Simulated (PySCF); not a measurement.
# C₅H₇F₃N₂− (doublet): open-shell or spin-flip excitations

Wanted: open-shell or spin-flip excitations for C₅H₇F₃N₂− (doublet) (`C=N/N=C(\CC)C(F)(F)F`).

Programs: PySCF 2.14.0, with routines of our own; each step states its level. All values are computed. Atoms count from 0.

## (1) The system as given

17 atoms, charge -1, multiplicity 2; geometry from: GFN2-xTB.

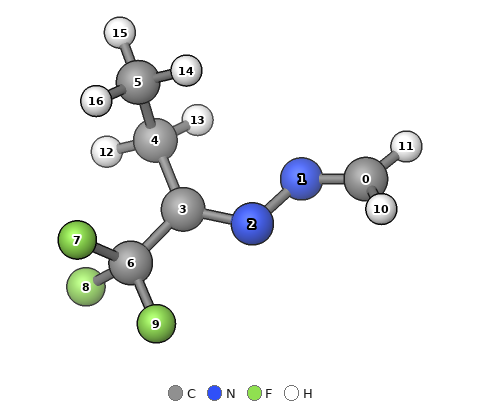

The starting geometry (carbon grey, nitrogen blue, fluorine green, hydrogen white).

## (2) Open-shell or spin-flip excitations: unrestricted TDDFT PBE0/def2-SVP in chloroform

Job settings and geometry (Å):

```
{"job": {"kind": "uabs", "xc": "PBE0", "basis": "def2-SVP", "nstates": 10, "tda": false, "solvent": "chloroform", "pol": false}, "charge": -1, "multiplicity": 2}
C      2.917276    -1.146664    -0.211629
N      1.785214    -0.631808    -0.582706
N      0.658011    -1.211763    -0.184479
C     -0.462686    -0.477147    -0.272994
C     -0.527489     1.005619    -0.542054
C     -0.425341     1.847097     0.736901
C     -1.704041    -1.159814    -0.007260
F     -2.459010    -0.660475     1.070289
F     -2.666532    -1.046804    -1.023788
F     -1.626073    -2.474439     0.230947
H      3.025387    -1.958616     0.509077
H      3.814454    -0.722724    -0.638247
H     -1.462125     1.245896    -1.059968
H      0.314892     1.251971    -1.193622
H      0.506739     1.616819     1.248260
H     -0.443502     2.913215     0.503605
H     -1.252172     1.621668     1.407758
```

With the program's defaults for keys left out, this is: unrestricted TDDFT PBE0/def2-SVP, vertical, IEF-PCM chloroform (non-equilibrium linear response), core orbitals frozen in the response.

On the command line:

```console
> OMP_NUM_THREADS=1 python excited_run.py task.json out
```

This one command runs all jobs of the session in turn.

Standard output:

```text
coarse grid: 15152 points
cycle   1  E = -602.4588877387  dE =  1.199e+00  |g| = 6.679e-01  |ddm| = 3.175e+00
cycle   2  E = -602.3084918169  dE =  1.504e-01  |g| = 9.593e-01  |ddm| = 1.349e+00
cycle   3  E = -602.6287847697  dE = -3.203e-01  |g| = 8.065e-02  |ddm| = 8.059e-01
cycle   4  E = -602.6311702206  dE = -2.385e-03  |g| = 4.604e-02  |ddm| = 1.409e-01
cycle   5  E = -602.6322024532  dE = -1.032e-03  |g| = 1.234e-02  |ddm| = 5.882e-02
cycle   6  E = -602.6322995323  dE = -9.708e-05  |g| = 4.829e-03  |ddm| = 1.850e-02
cycle   7  E = -602.6323245447  dE = -2.501e-05  |g| = 2.816e-03  |ddm| = 9.216e-03
cycle   8  E = -602.6323353652  dE = -1.082e-05  |g| = 1.439e-03  |ddm| = 6.437e-03
cycle   9  E = -602.6323384624  dE = -3.097e-06  |g| = 7.226e-04  |ddm| = 4.299e-03
final grid: 150440 points
cycle  10  E = -602.7102370110  dE = -4.379e-05  |g| = 6.293e-03  |ddm| = 2.406e-02
cycle  11  E = -602.7102290917  dE =  7.919e-06  |g| = 8.029e-03  |ddm| = 1.401e-02
cycle  12  E = -602.7102547370  dE = -2.565e-05  |g| = 7.481e-04  |ddm| = 7.498e-03
cycle  13  E = -602.7102549707  dE = -2.337e-07  |g| = 2.259e-04  |ddm| = 8.318e-04
cycle  14  E = -602.7102549979  dE = -2.714e-08  |g| = 8.098e-05  |ddm| = 2.964e-04
cycle  15  E = -602.7102550047  dE = -6.862e-09  |g| = 4.274e-05  |ddm| = 1.507e-04
cycle  16  E = -602.7102550076  dE = -2.874e-09  |g| = 2.753e-05  |ddm| = 1.140e-04
cycle  17  E = -602.7102550088  dE = -1.170e-09  |g| = 1.092e-05  |ddm| = 7.780e-05
cycle  18  E = -602.7102550090  dE = -1.880e-10  |g| = 6.246e-06  |ddm| = 4.102e-05
converged SCF energy = -602.7102550090

<S^2> of the reference = 0.7682 (exact 0.7500)

Excitations
state   eV       nm        f      <S^2>   main configurations
  1   2.7147    456.7   0.05987   0.782   Ha->La 0.87, H-1b->Lb 0.09
  2   3.1193    397.5   0.00147   0.790   Hb->Lb 0.97
  3   3.9873    310.9   0.20419   1.382   H-1b->Lb 0.56, H-1a->La 0.32
  4   4.2407    292.4   0.15423   1.906   H-1a->La 0.38, H-1b->Lb 0.24, Hb->L+1b 0.18, Ha->L+1a 0.09
  5   4.4753    277.0   0.05295   0.856   Ha->L+1a 0.87
  6   5.0494    245.5   0.02388   0.799   Ha->L+2a 0.95
  7   5.2421    236.5   0.01909   1.438   Ha->L+4a 0.34, H-2a->La 0.16, H-1b->L+1b 0.14, Ha->L+5a 0.08
  8   5.2540    236.0   0.00292   1.941   H-2a->La 0.28, H-1b->L+1b 0.26, Ha->L+4a 0.21
  9   5.4025    229.5   0.13837   0.871   Hb->L+1b 0.52, H-1a->La 0.20, Ha->L+4a 0.12
 10   5.5870    221.9   0.00167   0.786   Ha->L+3a 0.88, Ha->L+4a 0.10
```

It took 74 s on 1 thread of Arm Neoverse V1, shared host; peak memory 0.82 GiB.

Key values:

```tsv
quantity	value
⟨S²⟩	0.768
```

Löwdin spin populations:

C0 0.39; N1 -0.02; N2 0.17; C3 0.33; C4 -0.01; C5 0.02; C6 0.06; F7 0.02; F8 0.02; F9 0.00; H10 0.00; H11 0.00; H12 0.00; H13 0.01; H14 0.00; H15 0.00; H16 0.00

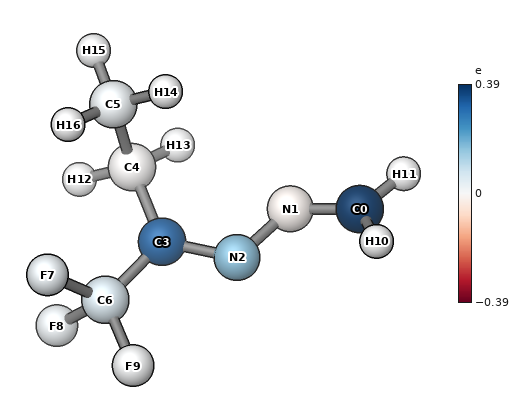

Löwdin spin populations, as colours on the atoms.

## (3) Open-shell or spin-flip excitations: unrestricted TDDFT PBE0/def2-SVP

The job, as its differences from that of step 2:

```diff
@@ -1,2 +1,2 @@
-{"job": {"kind": "uabs", "xc": "PBE0", "basis": "def2-SVP", "nstates": 10, "tda": false, "solvent": "chloroform", "pol": false}, "charge": -1, "multiplicity": 2}
+{"job": {"kind": "uabs", "xc": "PBE0", "basis": "def2-SVP", "nstates": 10, "tda": false}, "charge": -1, "multiplicity": 2}
 C      2.917276    -1.146664    -0.211629
```

Method: unrestricted TDDFT PBE0/def2-SVP, vertical, gas phase, core orbitals frozen in the response.

Standard output:

```text
coarse grid: 15152 points
cycle   1  E = -602.3877987177  dE =  1.269e+00  |g| = 6.722e-01  |ddm| = 3.175e+00
cycle   2  E = -602.2324882880  dE =  1.553e-01  |g| = 9.701e-01  |ddm| = 1.445e+00
cycle   3  E = -602.5622556092  dE = -3.298e-01  |g| = 9.610e-02  |ddm| = 8.545e-01
cycle   4  E = -602.5656215745  dE = -3.366e-03  |g| = 5.412e-02  |ddm| = 1.791e-01
cycle   5  E = -602.5670431507  dE = -1.422e-03  |g| = 1.438e-02  |ddm| = 7.418e-02
cycle   6  E = -602.5671636899  dE = -1.205e-04  |g| = 5.702e-03  |ddm| = 2.169e-02
cycle   7  E = -602.5671896499  dE = -2.596e-05  |g| = 3.479e-03  |ddm| = 1.064e-02
cycle   8  E = -602.5672026080  dE = -1.296e-05  |g| = 1.614e-03  |ddm| = 6.941e-03
cycle   9  E = -602.5672067985  dE = -4.191e-06  |g| = 8.315e-04  |ddm| = 5.096e-03
final grid: 150440 points
cycle  10  E = -602.6451774123  dE = -4.374e-05  |g| = 6.154e-03  |ddm| = 2.407e-02
cycle  11  E = -602.6451693485  dE =  8.064e-06  |g| = 7.904e-03  |ddm| = 1.456e-02
cycle  12  E = -602.6451946086  dE = -2.526e-05  |g| = 7.618e-04  |ddm| = 7.893e-03
cycle  13  E = -602.6451948452  dE = -2.366e-07  |g| = 2.891e-04  |ddm| = 9.117e-04
cycle  14  E = -602.6451948895  dE = -4.434e-08  |g| = 1.151e-04  |ddm| = 4.330e-04
cycle  15  E = -602.6451949016  dE = -1.207e-08  |g| = 5.744e-05  |ddm| = 2.092e-04
cycle  16  E = -602.6451949065  dE = -4.925e-09  |g| = 3.985e-05  |ddm| = 1.544e-04
cycle  17  E = -602.6451949087  dE = -2.186e-09  |g| = 1.308e-05  |ddm| = 1.146e-04
cycle  18  E = -602.6451949089  dE = -2.497e-10  |g| = 8.173e-06  |ddm| = 4.803e-05
converged SCF energy = -602.6451949089

Static polarisability (au): isotropic 87.807, principal 53.031 70.482 139.908

<S^2> of the reference = 0.7673 (exact 0.7500)

Excitations
state   eV       nm        f      <S^2>   main configurations
  1   2.7499    450.9   0.03509   0.780   Ha->La 0.77, H-1b->Lb 0.11
  2   2.9805    416.0   0.00265   0.788   Hb->Lb 0.94
  3   3.8363    323.2   0.04380   0.788   Ha->L+1a 0.75, H-1b->Lb 0.12, Ha->La 0.11
  4   3.9840    311.2   0.04396   2.014   H-1a->La 0.53, H-1b->Lb 0.19
  5   4.2896    289.0   0.19629   1.327   H-1b->Lb 0.46, Hb->L+2b 0.11, Ha->L+1a 0.10, H-1a->La 0.09
  6   4.6096    269.0   0.05011   0.828   Ha->L+2a 0.90
  7   5.0194    247.0   0.00282   0.793   Ha->L+3a 0.81, Ha->L+5a 0.09
  8   5.1362    241.4   0.01077   0.790   Ha->L+5a 0.46, Ha->L+6a 0.25, Ha->L+3a 0.17
  9   5.2646    235.5   0.00072   2.345   H-2a->La 0.35, H-1b->L+2b 0.24, H-1b->L+1b 0.14
 10   5.2784    234.9   0.00799   1.012   Ha->L+4a 0.40, Ha->L+5a 0.23
```

It took 86 s on 1 thread of Arm Neoverse V1, shared host; peak memory 0.72 GiB.

Warnings kept with the result: the highest occupied orbital has positive energy: the anion is not bound at this level.

From this job:

```tsv
quantity	value
⟨S²⟩	0.767
```

## (4) Open-shell or spin-flip excitations: unrestricted TDA BLYP/def2-SVP in acetone

The job, as its differences from that of step 3:

```diff
@@ -1,2 +1,2 @@
-{"job": {"kind": "uabs", "xc": "PBE0", "basis": "def2-SVP", "nstates": 10, "tda": false}, "charge": -1, "multiplicity": 2}
+{"job": {"kind": "uabs", "xc": "BLYP", "basis": "def2-SVP", "nstates": 10, "tda": true, "solvent": "acetone"}, "charge": -1, "multiplicity": 2}
 C      2.917276    -1.146664    -0.211629
```

With the program's defaults for keys left out, this is: unrestricted TDA BLYP/def2-SVP, vertical, IEF-PCM acetone (non-equilibrium linear response), core orbitals frozen in the response.

Standard output:

```text
coarse grid: 15152 points
cycle   1  E = -602.8553643003  dE =  1.070e+00  |g| = 7.658e-01  |ddm| = 3.267e+00
cycle   2  E = -602.3468892068  dE =  5.085e-01  |g| = 1.417e+00  |ddm| = 2.145e+00
cycle   3  E = -603.0726238930  dE = -7.257e-01  |g| = 1.831e-01  |ddm| = 1.417e+00
cycle   4  E = -603.0847803950  dE = -1.216e-02  |g| = 1.054e-01  |ddm| = 3.735e-01
cycle   5  E = -603.0901239618  dE = -5.344e-03  |g| = 3.693e-02  |ddm| = 1.763e-01
cycle   6  E = -603.0906907481  dE = -5.668e-04  |g| = 1.491e-02  |ddm| = 5.602e-02
cycle   7  E = -603.0907873665  dE = -9.662e-05  |g| = 4.774e-03  |ddm| = 2.068e-02
cycle   8  E = -603.0907973488  dE = -9.982e-06  |g| = 1.902e-03  |ddm| = 6.678e-03
final grid: 150440 points
cycle   9  E = -603.2024325998  dE = -3.565e-05  |g| = 1.225e-02  |ddm| = 3.687e-02
cycle  10  E = -603.2022569852  dE =  1.756e-04  |g| = 2.388e-02  |ddm| = 3.694e-02
cycle  11  E = -603.2024876171  dE = -2.306e-04  |g| = 3.842e-03  |ddm| = 2.627e-02
cycle  12  E = -603.2024951558  dE = -7.539e-06  |g| = 6.423e-04  |ddm| = 4.921e-03
cycle  13  E = -603.2024953102  dE = -1.544e-07  |g| = 3.067e-04  |ddm| = 1.083e-03
cycle  14  E = -603.2024953487  dE = -3.854e-08  |g| = 9.226e-05  |ddm| = 3.991e-04
cycle  15  E = -603.2024953523  dE = -3.588e-09  |g| = 3.082e-05  |ddm| = 1.386e-04
cycle  16  E = -603.2024953527  dE = -4.416e-10  |g| = 1.306e-05  |ddm| = 4.840e-05
converged SCF energy = -603.2024953527

Static polarisability (au): isotropic 119.680, principal 68.699 91.584 198.757

<S^2> of the reference = 0.7540 (exact 0.7500)

Excitations
state   eV       nm        f      <S^2>   main configurations
  1   2.6943    460.2   0.02053   0.758   Hb->Lb 0.62, Ha->La 0.30
  2   2.7387    452.7   0.03073   0.756   Ha->La 0.52, Hb->Lb 0.37, H-1b->Lb 0.09
  3   3.5359    350.6   0.01721   0.756   Ha->L+1a 0.96
  4   4.1338    299.9   0.06660   1.997   H-1a->La 0.57, H-1b->Lb 0.19, Hb->L+1b 0.12
  5   4.2399    292.4   0.02426   1.213   Ha->L+2a 0.64, Hb->L+1b 0.13, H-1a->La 0.10, H-1b->Lb 0.10
  6   4.4607    277.9   0.28201   1.019   H-1b->Lb 0.37, Ha->L+2a 0.28, Hb->L+1b 0.23
  7   4.5900    270.1   0.00696   0.758   Ha->L+3a 0.93
  8   4.6167    268.6   0.00230   0.757   Ha->L+4a 0.93
  9   4.8147    257.5   0.00249   0.758   Ha->L+5a 0.99
 10   5.1854    239.1   0.07836   0.910   Ha->L+6a 0.68, Hb->L+1b 0.11
```

It took 45 s on 1 thread of Arm Neoverse V1, shared host; peak memory 0.7 GiB.

In short:

```tsv
quantity	value
⟨S²⟩	0.754
```

## (5) What came out

| quantity | value |
| --- | --- |
| lowest and brightest state of nearly pure spin, of 10 (step 2, unrestricted TDDFT PBE0/def2-SVP in chloroform) | 2.71 eV; 5.40 eV, f = 0.138 |
| lowest and brightest state of nearly pure spin, of 10 (step 3, unrestricted TDDFT PBE0/def2-SVP) | 2.75 eV; 4.61 eV, f = 0.050 |
| lowest and brightest state of nearly pure spin, of 10 (step 4, unrestricted TDA BLYP/def2-SVP in acetone) | 2.69 eV; 2.74 eV, f = 0.031 |

**Reading.** States whose ⟨S²⟩ lies well above the reference's are mixtures of spin states, an artefact of the unrestricted response, and are left out of the summary. For an anion in the gas phase, states above the energy of detachment are held by the basis alone, so excitations and responses hang on it. The lowest state of nearly pure spin runs from 2.69 to 2.75 eV over the runs.
